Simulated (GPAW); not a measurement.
# A GW chain in GPAW: HfS2 (2H monolayer)

Aim: the G0W0 gap of HfS2 (2H monolayer) on PBE, step by step.

Main program and level: GPAW 26.7.0; PBE and many-body steps on it, plane waves.

## (1) Set-up

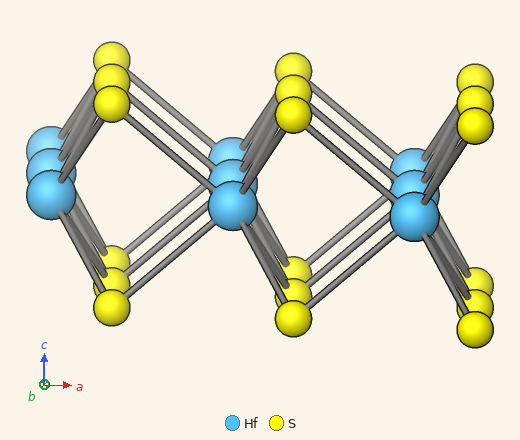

The cell as given, nearly edge on (hafnium blue, sulfur yellow). 3×3×1 cells are drawn.

The cell holds 3 atoms: 1 Hf and 2 S. Its edges and angles: a = 3.648 Å, b = 3.648 Å, c = 14.600 Å, α = 90.0°, β = 90.0°, γ = 120.0°. Vacuum lies along c.

The start is a generated structure, not a measured one. Spin-orbit coupling is left out unless a step names it.

## (2) Relaxation

This step: GPAW 26.7.0; DFT, PBE, plane waves, PAW.

Gaps follow bond lengths, so the structure is brought to rest first.

The input, run.py:

```python
import json
import numpy as np
from gpaw.mpi import world
from ase import Atoms
from ase.constraints import FixSymmetry
from ase.filters import FrechetCellFilter
from ase.optimize import BFGS
from gpaw import GPAW, PW, FermiDirac

atoms = Atoms(['Hf', 'S', 'S'],
    cell=[[3.6483747200, 0.0000000000, 0.0000000000],
      [-1.8241873600, 3.1595851900, 0.0000000000],
      [0.0000000000, 0.0000000000, 14.6000000000]],
    scaled_positions=[[0.3333333333, 0.6666666667, 0.5000000000],
      [0.6666666667, 0.3333333333, 0.6219928987],
      [0.6666666667, 0.3333333333, 0.3780071013]],
    pbc=(True, True, False))
atoms.set_constraint(FixSymmetry(atoms))
atoms.calc = GPAW(mode=PW(550),
    xc='PBE',
    kpts={'size': (9, 9, 1), 'gamma': True},
    occupations=FermiDirac(0.02),
    convergence={'density': 1e-5},
    txt='relax.txt')
steps = []
opt = BFGS(FrechetCellFilter(atoms, mask=[1, 1, 0, 0, 0, 1]), logfile='bfgs.log')
opt.attach(lambda: steps.append([atoms.get_potential_energy(), atoms.cell[:], atoms.positions.copy(), atoms.get_forces()]))
converged = opt.run(fmax=0.03, steps=50)
res = {'converged': bool(converged), 'steps': steps, 'cell': atoms.cell[:], 'frac': atoms.get_scaled_positions()}

if world.rank == 0:
    with open('result.json', 'w') as f:
        json.dump(res, f, default=lambda x: x.tolist())
```

The run is started by

```
mpirun -n 8 gpaw python run.py
```

Numbers of over 12 decimals in the logs are rounded to 6 here.

The program printed:

```text
Step     Time          Energy          fmax
BFGS:    0       -19.002092        2.785938
BFGS:    1       -19.257908        2.387799
BFGS:    2       -19.760097        0.596289
[...]
BFGS:    6       -19.789616        0.041901
BFGS:    7       -19.789806        0.014594
```

It took 37 s on 8 MPI ranks of Arm Neoverse V1, shared host; peak memory 1.6 GiB; 5 min of CPU time.

The steps of the relaxation:

| step | energy less that of the first step (eV) | largest force (eV/Å) |
| --- | --- | --- |
| 1 | 0.0000 | 2.7859 |
| 2 | -0.2558 | 2.3878 |
| 3 | -0.7580 | 0.5963 |
| 4 | -0.7845 | 0.2066 |
| 5 | -0.7866 | 0.0507 |
| 6 | -0.7868 | 0.0265 |
| 7 | -0.7875 | 0.0217 |
| 8 | -0.7877 | 0.0146 |

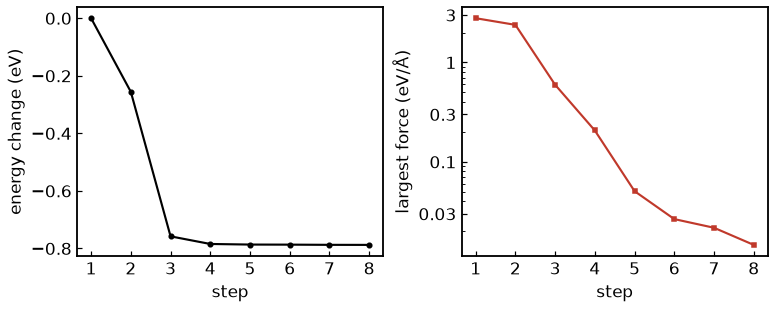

Energy and largest force along the relaxation.

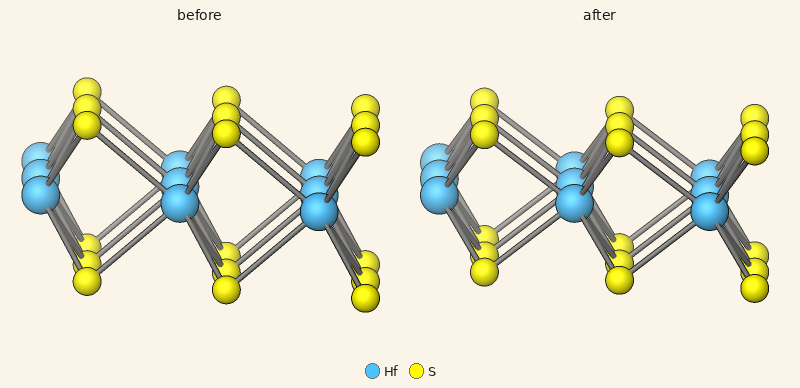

Before and after, at one scale.

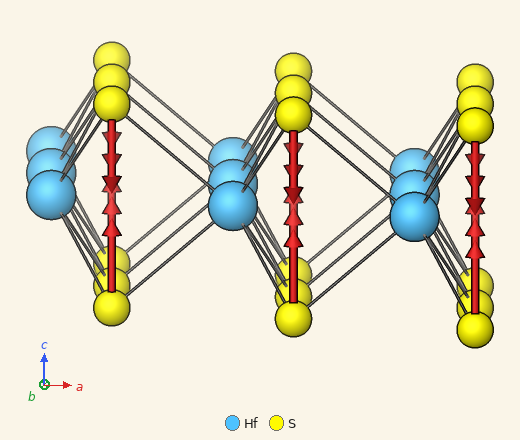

Displacements in the relaxation, exaggerated; the longest in the cell stands for 0.21 Å. 3×3×1 cells are drawn.

The atoms that moved most (Å):

| atom | dx | dy | dz | length |
| --- | --- | --- | --- | --- |
| S3 | 0.000 | 0.000 | 0.213 | 0.213 |
| S2 | 0.000 | 0.000 | -0.213 | 0.213 |

The relaxed structure:

```
Hf S
1.0
     3.54199    0.00000    0.00000
    -1.77099    3.06745    0.00000
     0.00000    0.00000   14.60000
Hf S
1 2
Cartesian
  0.0000 2.0450 7.3000
  1.7710 1.0225 8.8682
  1.7710 1.0225 5.7318
```

## (3) Ground state

The ground-state density comes first.

The input, run.py:

```python
import json
import numpy as np
from gpaw.mpi import world
from ase import Atoms
from gpaw import GPAW, PW, FermiDirac

atoms = Atoms(['Hf', 'S', 'S'],
    cell=[[3.5419865593, 0.0000000000, 0.0000000000],
      [-1.7709932796, 3.0674503402, 0.0000000000],
      [0.0000000000, 0.0000000000, 14.6000000000]],
    scaled_positions=[[0.3333333333, 0.6666666667, 0.5000000000],
      [0.6666666667, 0.3333333333, 0.6074086931],
      [0.6666666667, 0.3333333333, 0.3925913069]],
    pbc=(True, True, False))
calc = GPAW(mode=PW(450),
    xc='PBE',
    kpts={'size': (12, 12, 1), 'gamma': True},
    occupations=FermiDirac(0.001),
    nbands=-7,
    convergence={'density': 1e-6, 'bands': -3},
    maxiter=100,
    txt='gs.txt')
atoms.calc = calc
res = {'energy': atoms.get_potential_energy()}
kpts = calc.get_ibz_k_points()
res['kpts'] = kpts
res['eigenvalues'] = [calc.get_eigenvalues(kpt=k) for k in range(len(kpts))]
res['n_electrons'] = calc.get_number_of_electrons()
calc.write('gs.gpw')

if world.rank == 0:
    with open('result.json', 'w') as f:
        json.dump(res, f, default=lambda x: x.tolist())
```

The run is started by

```
mpirun -n 8 gpaw python run.py
```

The program printed:

```text
__  _  _
 | _ |_)|_||  |
 |__||  | ||/\| - 26.7.0

Input parameters:
  mode=PW(ecut=450.000000),
  convergence={'density': 1e-06, 'bands': -3},
  kpts=MonkhorstPack(size=(12, 12, 1), gamma=True),
  maxiter=100,
  nbands=-7,
  occupations=Occupations(name='fermi-dirac', width=0.001, fixmagmom=False),
  xc=XC(name='PBE')
  [... matrices ...]
Diagonalizing LCAO Hamiltonian
Converting LCAO to pw mode

           S

        Hf

           S

Atoms  # Å, Bohr magnetons
|   | symbol |         x |        y |        z |    initial magnetic moments |
| 0 |     Hf | -0.000000 | 2.044967 | 7.300000 | ( 0.0000,  0.0000,  0.0000) |
| 1 |      S |  1.770993 | 1.022483 | 8.868167 | ( 0.0000,  0.0000,  0.0000) |
| 2 |      S |  1.770993 | 1.022483 | 5.731833 | ( 0.0000,  0.0000,  0.0000) |

Unit cell  # Å
| periodic |         x |        y |         z |   lengths |     angles |
|      yes |  3.541987 | 0.000000 |  0.000000 |  3.541987 |  90.000000 |
|      yes | -1.770993 | 3.067450 |  0.000000 |  3.541987 |  90.000000 |
|       no |  0.000000 | 0.000000 | 14.600000 | 14.600000 | 120.000000 |

Number of symmetries: 12
Symmetry operations  # r_c * U_cc + t_c -> r_c
|    | kind |            matrix            |
|  0 |  σ   |  1, 1, 0,  0,-1, 0,  0, 0, 1 |
|  1 |  C2  |  1, 1, 0,  0,-1, 0,  0, 0,-1 |
|  2 |  E   |  1, 0, 0,  0, 1, 0,  0, 0, 1 |
|  3 |  σ   |  1, 0, 0,  0, 1, 0,  0, 0,-1 |
|  4 |  C3  |  0, 1, 0, -1,-1, 0,  0, 0, 1 |
|  5 |  S3  |  0, 1, 0, -1,-1, 0,  0, 0,-1 |
|  6 |  σ   |  0,-1, 0, -1, 0, 0,  0, 0, 1 |
|  7 |  C2  |  0,-1, 0, -1, 0, 0,  0, 0,-1 |
|  8 |  σ   | -1, 0, 0,  1, 1, 0,  0, 0, 1 |
|  9 |  C2  | -1, 0, 0,  1, 1, 0,  0, 0,-1 |
| 10 |  C3  | -1,-1, 0,  1, 0, 0,  0, 0, 1 |
| 11 |  S3  | -1,-1, 0,  1, 0, 0,  0, 0,-1 |

BZ-sampling:
  Number of BZ points: 144
  Number of IBZ points: 19

  Monkhorst-Pack size: [12, 12, 1]
  Monkhorst-Pack shift: [0.041667, 0.041667, 0.0]

K-points  # in reciprocal-cell coordinates
|     |                                coordinates |     weight |
|   0 | ( -0.00000000,  -0.00000000,   0.00000000) | 0.00694444 |
|   1 | (  0.08333333,  -0.00000000,   0.00000000) | 0.04166667 |
|   2 | (  0.16666667,  -0.08333333,   0.00000000) | 0.04166667 |
|   3 | (  0.16666667,  -0.00000000,   0.00000000) | 0.04166667 |
|   4 | (  0.25000000,  -0.08333333,   0.00000000) | 0.08333333 |
|   5 | (  0.25000000,  -0.00000000,   0.00000000) | 0.04166667 |
|   6 | (  0.33333333,  -0.16666667,   0.00000000) | 0.04166667 |
|   7 | (  0.33333333,  -0.08333333,   0.00000000) | 0.08333333 |
|   8 | (  0.33333333,  -0.00000000,   0.00000000) | 0.04166667 |
|   9 | (  0.33333333,   0.33333333,   0.00000000) | 0.01388889 |
| ... |                                            |            |
|  18 | (  0.50000000,   0.50000000,   0.00000000) | 0.02083333 |

Plane wave coefficients: 3476
Cutoff: 450.000000 eV

Spin-components: 1 (collinear spins)
Bands:           19
Projectors:      16
Spin-degeneracy: 2
Datatype:        complex128

  Storage: CPU
  Wave functions: 19_632_624 bytes (2_454_078 per core)
  Projectors: 23_765_808 bytes (2_970_726 per core)
  [... matrices ...]
Parallelization:
  kpt:    4
  domain: 2
  band:   1

Density:
  Valence electrons: 24.0
  Components: 1
  Grid points: [18 18 72]
  Charge: 0.0  # |e|

Potential:
  Grid points: [18 18 72]

species:
  Hf:
    name:    Hafnium
    Z:       72.0
    valence: 12
    core:    60
    charge:  0.0  # [|e|]
    compensation charges:
      type: gauss
      rc: 0.41  # [Å]
      lmax: 2
    cutoffs:
      filter: 2.36  # [Å]
      core: 4.02  # [Å]
    projectors
    | kind |    occ | energy [eV] | rcut [Å] |
    |   5s |  2.000 |     -66.831 |    1.397 |
    |   6s |  2.000 |      -5.097 |    1.397 |
    |   5p |  6.000 |     -35.599 |    1.307 |
    |   6p |  0.000 |      -1.401 |    1.307 |
    |   5d |  2.000 |      -2.699 |    1.334 |
    |    d |        |      24.513 |    1.334 |

    Using partial waves for Hf as LCAO basis

  S:
    name:    Sulfur
    Z:       16.0
    valence: 6
    core:    10
    charge:  0.0  # [|e|]
    compensation charges:
      type: gauss
      rc: 0.24  # [Å]
      lmax: 2
    cutoffs:
      filter: 1.77  # [Å]
      core: 1.66  # [Å]
    projectors
    | kind |    occ | energy [eV] | rcut [Å] |
    |   3s |  2.000 |     -17.254 |    0.974 |
    |   3p |  4.000 |      -7.008 |    0.979 |
    |    s |        |       9.957 |    0.974 |
    |    p |        |      20.203 |    0.979 |
    |    d |        |       0.000 |    0.900 |

    Using partial waves for S as LCAO basis

Reference energy: -431601.355070  # eV

eigensolver:
  PPCG
  Converge bands: -3
  niter=2

density mixing:
  MSR1-Mixer
  Pratt-step length: 0.05
  Maximum mixing coefficient: 0.75
  Old densities: 10
  SVD Regularization: 0.005
  Good broyden scale: 1.0
  Trust region scale: 1.0
  Backstep threshold: 4.0
  History deletion threshold: 6.0
  Fourier metric: weight=20.0, sigma=0.015

occupation numbers:
  Fermi-Dirac:
    width: 0.0010  # eV

poisson solver:
  ecut: 3600.000000  # eV

xc functional:
  name: PBE with 2 nearest neighbor stencil

Initialization done in: 1.152 s

convergence criteria:
- Maximum integral of absolute [dens]ity change: 1e-06 electrons / valence electron
- Maximum [total energy] change in last 3 cyles: 0.0005 eV / valence electron
- Maximum integral of absolute [eigenst]ate change: 4e-08 eV^2 / valence electron
maximum number of iterations: 100

SCF iterations
|iter     |     time |      energy | eigst |  dens |
|iter:   1|  |  -20.670054 | +0.77 |       |
|iter:   2|  |  -20.446896 | -0.70 | -1.00 |
|iter:   3|  |  -19.779900 | -0.65 | -1.06 |
|iter:   4|  |  -19.777830 | -1.40 | -1.54 |
|iter:   5|  |  -19.785343c| -2.28 | -1.83 |
|iter:   6|  |  -19.780027c| -2.53 | -2.08 |
|iter:   7|  |  -19.780058c| -3.70 | -3.20 |
|iter:   8|  |  -19.780065c| -4.48 | -3.59 |
|iter:   9|  |  -19.780065c| -5.17 | -4.40 |
|iter:  10|  |  -19.780065c| -5.69 | -5.03 |
|iter:  11|  |  -19.780065c| -6.32 | -5.61 |
|iter:  12|  |  -19.780065c| -6.82 | -6.02c|
|iter:  13|  |  -19.780065c| -7.30 | -6.44c|
|iter:  14|  |  -19.780065c| -7.58c| -7.06c|

Converged in 14 steps
SCF loop duration: 6.320 s (0.451 s/step)
Energy contributions relative to reference atoms: (reference = -431601.355070)
  [... matrices ...]
Energy contributions:
  Kinetic:          18.060896
  Coulomb:         -20.341055
  Zero:             -0.318148
  External:          0.000000
  Xc:              -17.181759
  Entropy:          -0.000000
  Spinorbit:         0.000000
  ----------------------------
  Free energy:     -19.780065
  Extrapolated:    -19.780065

dipole moment: (-0.466529, 0.269335, -0.000058)  # |e|*Ang

Fermi level: -1.372
Eigenvalues  # (at kpt = [-0.000, -0.000, 0.000])
| band index |      eig [eV] | occ [0-2] |
|          0 |       -63.405 |     2.000 |
|        ... |               |           |
|          4 |       -14.474 |     2.000 |
|          5 |       -13.085 |     2.000 |
|          6 |        -5.953 |     2.000 |
|          7 |        -3.359 |     2.000 |
|          8 |        -3.359 |     2.000 |
|          9 |        -2.348 |     2.000 |
|         10 |        -2.348 |     2.000 |
|         11 |        -2.216 |     2.000 |
|         12 |         0.850 |     0.000 |
|         13 |         2.358 |     0.000 |
|         14 |         2.358 |     0.000 |
|         15 |         2.376 |     0.000 |
|         16 |         2.376 |     0.000 |
|         17 |         2.679 |     0.000 |
|         18 |         4.565 |     0.000 |

Gap: 1.102 eV
Transition (v -> c):
  (s=0, k=2, n=11, [0.17, -0.08, 0.00]) -> (s=0, k=12, n=12, [0.42, -0.00, 0.00])
Direct/indirect transitions are different
Direct gap: 1.361 eV
Transition at: (s=0, k=12, n=11, [0.42, -0.00, 0.00])
vacuum-level: 4.988  # V
# Writing to gs.gpw (mode='')
  [... matrices ...]
```

Wall time 9.9 s (8 MPI ranks); peak memory 1.3 GiB.

This step gave:

| Quantity | Value |
| --- | --- |
| total energy | -19.78 eV |
| gap | 1.102 eV |
| k of the valence top | 0.1667, -0.0833, 0 |
| k of the conduction bottom | 0.4167, 0, 0 |
| least direct gap | 1.361 eV |

The gap is indirect, with the least direct gap 0.26 eV higher.

## (4) Empty states on the mesh, 12×12×1 mesh, 267 bands

The sums over transitions need many empty states on a uniform mesh; this step solves for them.

The input, run.py:

```python
import json
import numpy as np
from gpaw.mpi import world
from gpaw import GPAW

calc = GPAW('gs.gpw').fixed_density(kpts={'size': (12, 12, 1), 'gamma': True},
    parallel={'domain': 1, 'band': 1},
    txt='nscf.txt')
calc.diagonalize_full_hamiltonian(nbands=267)
calc.write('full.gpw', mode='all')
res = {}
kpts = calc.get_ibz_k_points()
res['kpts'] = kpts
res['eigenvalues'] = [calc.get_eigenvalues(kpt=k) for k in range(len(kpts))]
res['n_electrons'] = calc.get_number_of_electrons()

if world.rank == 0:
    with open('result.json', 'w') as f:
        json.dump(res, f, default=lambda x: x.tolist())
```

The run is started by

```
mpirun -n 8 gpaw python run.py
```

The program printed:

```text
Diagonalizing LCAO Hamiltonian
Converting LCAO to pw mode
convergence criteria:
- Maximum integral of absolute [eigenst]ate change: 4e-08 eV^2 / valence electron
maximum number of iterations: 100

SCF iterations
|iter     |     time |      energy | eigst |  dens |
|iter:   1|  |             | +0.54 |       |
|iter:   2|  |             | -0.68 |       |
|iter:   3|  |             | -1.77 |       |
[...]
|iter:  10|  |             | -6.69 |       |
|iter:  11|  |             | -7.21 |       |
|iter:  12|  |             | -7.58c|       |
SCF steps: 12
  __  _  _
 | _ |_)|_||  |
 |__||  | ||/\| - 26.7.0

Input parameters:
  mode=PW(ecut=450.000000),
  convergence={'density': 1e-06, 'bands': -3},
  gpts=array([18, 18, 72]),
  kpts=MonkhorstPack(size=(12, 12, 1), gamma=True),
  maxiter=100,
  nbands=19,
  occupations=Occupations(name='fermi-dirac', width=0.001, fixmagmom=False),
  parallel={'domain': 1, 'band': 1},
  xc=XC(name='PBE')
Matrix size: 3405x3405
# Writing to full.gpw (mode='all')
  [... matrices ...]

timing:  # [seconds]
  Total: 177.236  # ━━━━━━━━━━━━━━━━━━━━━━━━━━━━━━━━━━━━━━━━━━━━━━━━━━━━━━━━━
```

Wall time 3.1 min (8 MPI ranks); peak memory 8.9 GiB.

This step gave:

```yaml
gap: 1.102 eV
k_of_the_valence_top: 0.1667, -0.0833, 0
k_of_the_conduction_bottom: 0.4167, 0, 0
least_direct_gap: 1.361 eV
k_points_computed: 19
lowest_point_of_the_top_converged_band_above_the_valence_top: 76.4577 eV
```

On this mesh the gap is 1.102 eV.

(Part 1 of 2 ends here.)

[Paths, hosts, dates, memory and timing lines, banners, echoed tables and standing remarks are left out of the program output.]

[Logs are printed without paths, hosts, clocks, repeated set-up lines and the standing remarks that a program may print on its own settings, such as how far it seeks lower states.]

[Runs of the session that timed out or met a known fault of the program may be left out.]

[Hosts, paths, dates, database ids (printed as entryN), source tags and the programs' standing remarks are cut or masked in the printed files.]
